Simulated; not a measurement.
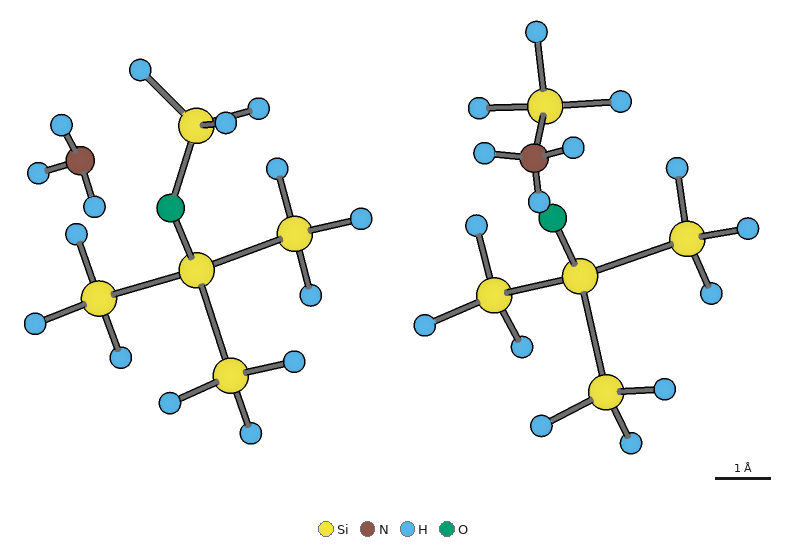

Two geometries of Si₅NH₁₅O (started from a transition state, displaced along its imaginary mode), drawn at one scale. One is the start of a relaxation, the other its converged end. A ball-and-stick model, seen from a free direction.

These are results of RKS PBE0-D4/def2-TZVP, not measurements. (force threshold 0.005 eV/Å; at most 200 steps)

Which one is relaxed?

The left one is the relaxed one. Over 76 accepted moves (86 points after the start) the energy falls by 1.668 eV. Largest force component: 7 eV/Å at the start, 0.0036 eV/Å at the end. The line search rejected the trial steps at points 19, 21, 40, 50, 52, 54, 61, 63 and more of the run. The forces were under the threshold at step 70, but the run went on from there. An H atom moves most after the best rigid fit: 2.35 Å. Largest moves by element: H 2.35 Å, N 1.12 Å, Si 0.89 Å, O 0.30 Å. Some distances before and after: H–Si 2.171 → 3.218 Å, N–Si 1.911 → 2.794 Å, O–Si 2.094 → 1.650 Å, Si–Si 3.508 → 3.072 Å. New bonds form, among them: O–Si (2.09 → 1.65 Å). Bonds break, among them: N–Si (1.91 → 2.79 Å). Bond angles that change, for instance: H–Si–H 127.3° → 106.3°, H–Si–H 100.6° → 113.1°, H–Si–H 100.5° → 106.2°. The run took about 230 s of wall time on a shared GPU.

Hardware used: one NVIDIA H100 GPU, with 4 threads of AMD EPYC 7R13. The host and GPU were shared, and the program was a development build.
